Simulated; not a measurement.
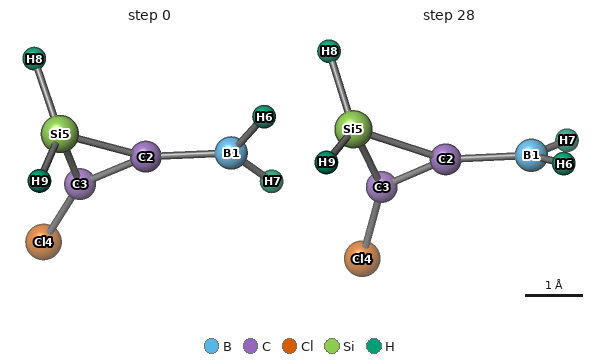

The structure of C2H4BClSi before (left) and after (right) a relaxation, at one scale.

The picture is a ball-and-stick view, seen from a free direction.

The run prepares the start of a later molecular dynamics calculation, from a guessed geometry.

The calculation used UKS revPBE/STO-3G. Settings: collinear spin; force threshold 0.02 eV/Å; at most 40 steps.

Summarise the run.

The atom that moves furthest after the best rigid fit is H6 (0.83 Å). By element the largest moves are H 0.83 Å, Cl 0.47 Å, Si 0.13 Å, B 0.11 Å, C 0.09 Å. Among the contacts that change: C2–Si5 1.719 → 1.894 Å, C3–Si5 1.711 → 1.806 Å, C2–C3 1.445 → 1.361 Å, Si5–H9 1.513 → 1.461 Å. Bond angles that change, for instance: C2–C3–Cl4 147.6° → 134.9°, H8–Si5–H9 125.9° → 114.4°, C2–Si5–H9 114.3° → 122.5°. Among other motions, torsion angles change about B1–C2 by about 50°. The energy falls by 24.2 kcal/mol in 22 accepted moves (28 points after the start). Largest force component: 5.9 eV/Å at the start, 0.019 eV/Å at the end. The line search rejected the trial steps at points 3, 11, 13, 19, 25, 27 of the run, counted from 0. The forces were under the threshold at step 8 (counted from 0), but the run went on from there. The run took 39 s on 1 thread of AMD EPYC 9R45 96-Core Processor (Zen 5) (shared host), peak memory 0.18 GiB.

Limits of the set-up: STO-3G is a minimal basis, so the numbers are rough.
